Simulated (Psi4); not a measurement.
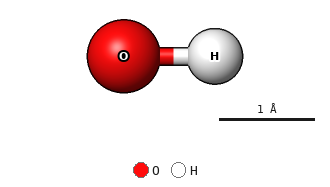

**Figure 1.** The structure as given in the input (ball-and-stick view, seen at a tilt). Bond lengths as drawn: H–O 0.96 Å.

## HO: geometry relaxation (part 1 of 2)

- system: HO, multiplicity 2
- method: TPSSh/def2-SVP, UKS, dispersion D3(BJ) (Psi4 1.11)

### The input (calc.inp)
```
memory 1.6 GB

molecule geom {
  0 2
  O      0.027700     1.137900    -0.556400
  H     -0.477400     1.183000    -1.369500
  symmetry c1
}

set basis def2-SVP
set reference uks
set geom_maxiter 50

e_tot, wfn = optimize("tpssh-d3(bj)", return_wfn=True)
```

Run on 1 thread of AMD EPYC (Zen 3), 32 GiB of memory available, shared host.

Launch command:
```bash
psi4 -n 1 calc.inp calc.out
```

### The program's output
```
Psi4 1.11 release

gradient() will perform analytic gradient computation.

   => Loading Basis Set <=

    Name: DEF2-SVP
    Role: ORBITAL
    Keyword: BASIS

   => TPSSH-D3(BJ): Empirical Dispersion <=

        s6 =       1.000000
        s8 =       2.238200
        a1 =       0.452900
        a2 =       4.655000

         ---------------------------------------------------------
                                   SCF
                              UKS Reference
                        1 Threads,   1525 MiB Core
         ---------------------------------------------------------

  ==> Geometry <==

    Molecular point group: c1
    Full point group: C_inf_v

    Geometry (in Angstrom), charge = 0, multiplicity = 2:

       Center              X                  Y                   Z               Mass
    ------------   -----------------  -----------------  -----------------  -----------------
         O            0.000000000000    -0.000000000000     0.056801074218    15.994914619570
         H           -0.000000000000     0.000000000000    -0.901474267216     1.007825032230

  Running in c1 symmetry.

  Rotational constants: A = ************  B =     19.36278  C =     19.36278 [cm^-1]
  Rotational constants: A = ************  B = 580481.53718  C = 580481.53718 [MHz]
  Nuclear repulsion =    4.417746656223032

  Charge       = 0
  Multiplicity = 2
  Electrons    = 9
  Nalpha       = 5
  Nbeta        = 4

  ==> Algorithm <==

  SCF Algorithm Type is DF.
  DIIS enabled.
  MOM disabled.
  Fractional occupation disabled.
  Guess Type is SAD.
  Energy threshold   = 1.00e-08
  Density threshold  = 1.00e-08
  Integral threshold = 1.00e-12

  ==> Primary Basis <==

  Basis Set: DEF2-SVP
    Blend: DEF2-SVP
    Number of shells: 9
    Number of basis functions: 19
    Number of Cartesian functions: 20
    Spherical Harmonics?: true
    Max angular momentum: 2

  ==> DFT Potential <==

   => LibXC <=

    Version 7.1.2

   => Composite Functional: TPSSH-D3BJ2B <=

    TPSSh-d3bj2b Hyb-GGA Exchange-Correlation Functional

    Deriv               =              1
    GGA                 =           TRUE
    Meta                =           TRUE

    Exchange Hybrid     =           TRUE
    MP2 Hybrid          =          FALSE

   => Exchange Functionals <=

    0.9000   Tao, Perdew, Staroverov & Scuseria

   => Exact (HF) Exchange <=

    0.1000               HF

   => Correlation Functionals <=

    1.0000   Tao, Perdew, Staroverov & Scuseria

   => LibXC Density Thresholds  <==

    XC_HYB_MGGA_XC_TPSSH:  1.00E-15

   => Molecular Quadrature <=

    Radial Scheme          =       TREUTLER
    Pruning Scheme         =           NONE
    Nuclear Scheme         =       TREUTLER

    Blocking Scheme        =         OCTREE
    BS radius alpha        =              1
    Pruning alpha          =              1
    Radial Points          =             75
    Spherical Points       =            302
    Total Points           =          44030
    Total Blocks           =            394
    Max Points             =            256
    Max Functions          =             19
    Weights Tolerance      =       1.00E-15

   => Loading Basis Set <=

    Name: (DEF2-SVP AUX)
    Role: JKFIT
    Keyword: DF_BASIS_SCF

  ==> Integral Setup <==

  DFHelper Memory: AOs need 0.000 GiB; user supplied 1.058 GiB.
  SCF_SUBTYPE=INCORE selected. In-core MEM_DF algorithm will be used.
  Using in-core AOs.

  ==> MemDFJK: Density-Fitted J/K Matrices <==

    J tasked:                   Yes
    K tasked:                   Yes
    wK tasked:                   No
    Memory [MiB]:              1083
    Algorithm:                 Core
    Schwarz Cutoff:           1E-12
    Mask sparsity (%):       0.0000
    Fitting Condition:        1E-10

   => Auxiliary Basis Set <=

  Basis Set: (DEF2-SVP AUX)
    Blend: DEF2-UNIVERSAL-JKFIT
    Number of shells: 31
    Number of basis functions: 95
    Number of Cartesian functions: 113
    Spherical Harmonics?: true
    Max angular momentum: 4

  Cached 100.0% of DFT collocation blocks in 0.060 [GiB].

  Minimum eigenvalue in the overlap matrix is 5.3391749502E-02.
  Reciprocal condition number of the overlap matrix is 1.7415700982E-02.
    Using symmetric orthogonalization.

  ==> Pre-Iterations <==

  SCF Guess: Superposition of Atomic Densities via on-the-fly atomic UHF (no occupation information).

   -------------------------
    Irrep   Nso     Nmo
   -------------------------
     A         19      19
   -------------------------
    Total      19      19
   -------------------------

  ==> Iterations <==

                           Total Energy        Delta E     RMS |[F,P]|

   @DF-UKS iter SAD:   -75.30797065732330   -7.53080e+01   0.00000e+00
   @DF-UKS iter   1:   -75.62278420484731   -3.14814e-01   1.72582e-02 ADIIS/DIIS
   @DF-UKS iter   2:   -75.61138905182692    1.13952e-02   1.96150e-02 ADIIS/DIIS
   @DF-UKS iter   3:   -75.66611630985349   -5.47273e-02   3.39286e-04 ADIIS/DIIS
   @DF-UKS iter   4:   -75.66614890348890   -3.25936e-05   7.07893e-05 DIIS
   @DF-UKS iter   5:   -75.66615092554729   -2.02206e-06   1.96485e-05 DIIS
   @DF-UKS iter   6:   -75.66615110698102   -1.81434e-07   4.32389e-06 DIIS
   @DF-UKS iter   7:   -75.66615111510798   -8.12696e-09   8.58033e-07 DIIS
   @DF-UKS iter   8:   -75.66615111533525   -2.27274e-10   1.37819e-07 DIIS
   @DF-UKS iter   9:   -75.66615111534141   -6.15330e-12   1.16938e-08 DIIS
   @DF-UKS iter  10:   -75.66615111534145   -4.26326e-14   2.49508e-09 DIIS
  Energy and wave function converged.

  ==> Post-Iterations <==

   Electrons on quadrature grid:
      Nalpha   =    5.0000000319 ; deviation = 3.195e-08
      Nbeta    =    4.0000000352 ; deviation = 3.520e-08
      Ntotal   =    9.0000000671 ; deviation = 6.714e-08

   @Spin Contamination Metric:   1.962399474E-03
   @S^2 Expected:                7.500000000E-01
   @S^2 Observed:                7.519623995E-01
   @S   Expected:                5.000000000E-01
   @S   Observed:                5.000000000E-01

    Orbital Energies [Eh]
    ---------------------

    Alpha Occupied:

       1A    -19.114737     2A     -0.968346     3A     -0.439616
       4A     -0.381231     5A     -0.300381

    Alpha Virtual:

       6A      0.058683     7A      0.567348     8A      0.843124
       9A      0.873441    10A      0.893646    11A      1.026054
      12A      1.387658    13A      1.408000    14A      2.185840
      15A      2.557407    16A      2.559242    17A      2.901872
      18A      2.958836    19A      3.671247

    Beta Occupied:

       1A    -19.087666     2A     -0.900235     3A     -0.413871
       4A     -0.276682

    Beta Virtual:

       5A     -0.161771     6A      0.068417     7A      0.582111
       8A      0.901844     9A      0.914030    10A      0.955343
      11A      1.057988    12A      1.413142    13A      1.413897
      14A      2.213934    15A      2.649096    16A      2.660056
      17A      2.982791    18A      2.987747    19A      3.716856

    Final Occupation by Irrep:
              A
    DOCC [     4 ]
    SOCC [     1 ]
    NA   [     5 ]
    NB   [     4 ]

  @DF-UKS Final Energy:   -75.66615111534145

   => Energetics <=

    Nuclear Repulsion Energy =              4.4177466562230316
    One-Electron Energy =                -112.7651251139388080
    Two-Electron Energy =                  40.7415512898390801
    DFT Exchange-Correlation Energy =      -8.0601667843685121
    Empirical Dispersion Energy =          -0.0001571630962544
    VV10 Nonlocal Energy =                  0.0000000000000000
    Total Energy =                        -75.6661511153414494

  UHF NO Occupations:
  HONO-2 :    3  A 1.9998134
  HONO-1 :    4  A 1.9992615
  HONO-0 :    5  A 1.0000000
  LUNO+0 :    6  A 0.0007385
  LUNO+1 :    7  A 0.0001866
  LUNO+2 :    8  A 0.0000563
  LUNO+3 :    9  A 0.0000001

Computation Completed

Properties will be evaluated at   0.000000,   0.000000,   0.000000 [a0]

Properties computed using the SCF density matrix

 Multipole Moments:

 ------------------------------------------------------------------------------------
     Multipole            Electronic (a.u.)      Nuclear  (a.u.)        Total (a.u.)
 ------------------------------------------------------------------------------------

 L = 1.  Multiply by 2.5417464519 to convert [e a0] to [Debye]
 Dipole X            :         -0.0000000           -0.0000000           -0.0000000
 Dipole Y            :         -0.0000000            0.0000000           -0.0000000
 Dipole Z            :          0.1776884           -0.8448317           -0.6671433
 Magnitude           :                                                    0.6671433

 ------------------------------------------------------------------------------------

	total time  =          5 seconds =       0.08 minutes

         ------------------------------------------------------------
                                   SCF GRAD
         ------------------------------------------------------------

  ==> Geometry <==

    Molecular point group: c1
    Full point group: C_inf_v

    Geometry (in Angstrom), charge = 0, multiplicity = 2:

       Center              X                  Y                   Z               Mass
    ------------   -----------------  -----------------  -----------------  -----------------
         O            0.000000000000    -0.000000000000     0.056801074218    15.994914619570
         H           -0.000000000000     0.000000000000    -0.901474267216     1.007825032230

  Nuclear repulsion =    4.417746656223032

  ==> Basis Set <==

  Basis Set: DEF2-SVP
    Blend: DEF2-SVP
    Number of shells: 9
    Number of basis functions: 19
    Number of Cartesian functions: 20
    Spherical Harmonics?: true
    Max angular momentum: 2

  ==> DFJKGrad: Density-Fitted SCF Gradients <==

    Gradient:                    1
    J tasked:                  Yes
    K tasked:                  Yes
    wK tasked:                  No
    Integrals threads:           1
    Memory [MiB]:             1144
    Schwarz Cutoff:          1E-12
    Fitting Condition:       1E-10

   => Auxiliary Basis Set <=

  Basis Set: (DEF2-SVP AUX)
    Blend: DEF2-UNIVERSAL-JKFIT
    Number of shells: 31
    Number of basis functions: 95
    Number of Cartesian functions: 113
    Spherical Harmonics?: true
    Max angular momentum: 4

   => Molecular Quadrature <=

    Radial Scheme          =       TREUTLER
    Pruning Scheme         =           NONE
    Nuclear Scheme         =       TREUTLER

    Blocking Scheme        =         OCTREE
    BS radius alpha        =              1
    Pruning alpha          =              1
    Radial Points          =             75
    Spherical Points       =            302
    Total Points           =          44030
    Total Blocks           =            394
    Max Points             =            256
    Max Functions          =             19
    Weights Tolerance      =       1.00E-15

  -Total Gradient:
     Atom            X                  Y                   Z
    ------   -----------------  -----------------  -----------------
       1        0.000000000000     0.000000000000    -0.025055768363
       2       -0.000000000000     0.000000000000     0.025055968041

	total time  =          0 seconds =       0.00 minutes

    			-----------------------------------------

    			 OPTKING 3.0: for geometry optimizations

    			        with contributions from

    			-----------------------------------------

	                            ===> Fragment 1 <==

	 Z (Atomic Numbers)          Masses                          Geom
	       8.000000            15.994915          0.00000000 -0.00000000  0.10733847
	       1.000000             1.007825         -0.00000000  0.00000000 -1.70353947

	 - Coordinate -           - BOHR/RAD -       - ANG/DEG -
	 R(1,2)           =         1.810878           0.958275

	        --- Internal Coordinate Step in ANG or DEG, aJ/ANG or AJ/DEG ---
	-------------------------------------------------------------------------------
	           Coordinate      Previous         Force          Change          New
	           ----------      --------        ------          ------        ------
	               R(1,2)       0.95828        0.20643        0.02369       0.98197
	-------------------------------------------------------------------------------

	                                 ==> Convergence Check <==

	Measures of convergence in internal coordinates in au.

	Criteria marked as inactive (o), active & met (*), and active & unmet ( ).

	----------------------------------------------------------------------------------------------~
	   Step    Total Energy     Delta E     Max Force     RMS Force      Max Disp      RMS Disp   ~
	----------------------------------------------------------------------------------------------~
	  Convergence Criteria     1.00e-06 *    3.00e-04 *             o    1.20e-03 *             o~
	----------------------------------------------------------------------------------------------~
	     1     -75.66615112   -7.57e+01      2.51e-02      2.51e-02 o    4.48e-02      4.48e-02 o  ~
	----------------------------------------------------------------------------------------------

Next Geometry in Ang
	Fragment 1 (Ang)

	    O   0.0000000000  -0.0000000000   0.0686483034
	    H  -0.0000000000   0.0000000000  -0.9133214964

    Structure for next step:
    Molecular point group: c1
    Full point group: C_inf_v

    Geometry (in Angstrom), charge = 0, multiplicity = 2:

    O            0.000000000000    -0.000000000000     0.058205546015
    H           -0.000000000000     0.000000000000    -0.923764253831

gradient() will perform analytic gradient computation.

  ==> Geometry <==

    Molecular point group: c1
    Full point group: C_inf_v

    Geometry (in Angstrom), charge = 0, multiplicity = 2:

       Center              X                  Y                   Z               Mass
    ------------   -----------------  -----------------  -----------------  -----------------
         O            0.000000000000    -0.000000000000     0.058205546015    15.994914619570
         H           -0.000000000000     0.000000000000    -0.923764253831     1.007825032230

  Running in c1 symmetry.

  Rotational constants: A = ************  B =     18.43962  C =     18.43962 [cm^-1]
  Rotational constants: A = ************  B = 552806.03313  C = 552806.03313 [MHz]
  Nuclear repulsion =    4.311148556730850

  Charge       = 0
  Multiplicity = 2
  Electrons    = 9
  Nalpha       = 5
  Nbeta        = 4

  ==> Algorithm <==

  SCF Algorithm Type is DF.
  DIIS enabled.
  MOM disabled.
  Fractional occupation disabled.
  Guess Type is READ.
  Energy threshold   = 1.00e-08
  Density threshold  = 1.00e-08
  Integral threshold = 1.00e-12

   => Molecular Quadrature <=

    Radial Scheme          =       TREUTLER
    Pruning Scheme         =           NONE
    Nuclear Scheme         =       TREUTLER

    Blocking Scheme        =         OCTREE
    BS radius alpha        =              1
    Pruning alpha          =              1
    Radial Points          =             75
    Spherical Points       =            302
    Total Points           =          44031
    Total Blocks           =            392
    Max Points             =            255
    Max Functions          =             19
    Weights Tolerance      =       1.00E-15

   => Loading Basis Set <=

    Name: DEF2-SVP
    Role: ORBITAL
    Keyword: BASIS

  Reading orbitals from file scr/calc.geom.10333.180.npy, no projection.

   => Auxiliary Basis Set <=

  Basis Set: (DEF2-SVP AUX)
    Blend: DEF2-UNIVERSAL-JKFIT
    Number of shells: 31
    Number of basis functions: 95
    Number of Cartesian functions: 113
    Spherical Harmonics?: true
    Max angular momentum: 4

  Cached 100.0% of DFT collocation blocks in 0.060 [GiB].
```

The Psi4 run behind this (2 atoms in its input) needed 12 s on one thread of AMD EPYC 7R43 (Zen 3). The machine was shared with other jobs.
